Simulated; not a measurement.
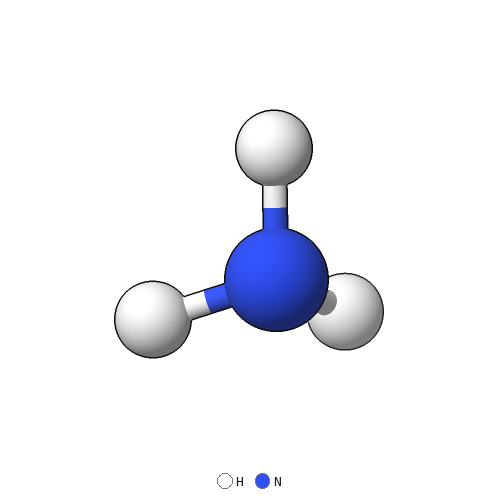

Computed geometry: PBE0-D4/def2-TZVP optimisation. Method: RKS PBE0-D4/def2-TZVP.

Predict the main results.

The species is NH₃.
- dipole moment: 1.69 D
- harmonic zero-point energy: 90.5 kJ/mol

Timing: the PBE0-D4/def2-TZVP vibrational analysis behind this (4 atoms in its input) took 1.8 s (wall time) on 8 threads of Arm Neoverse V2. The host was shared, so the time is rough. The program was a development build.
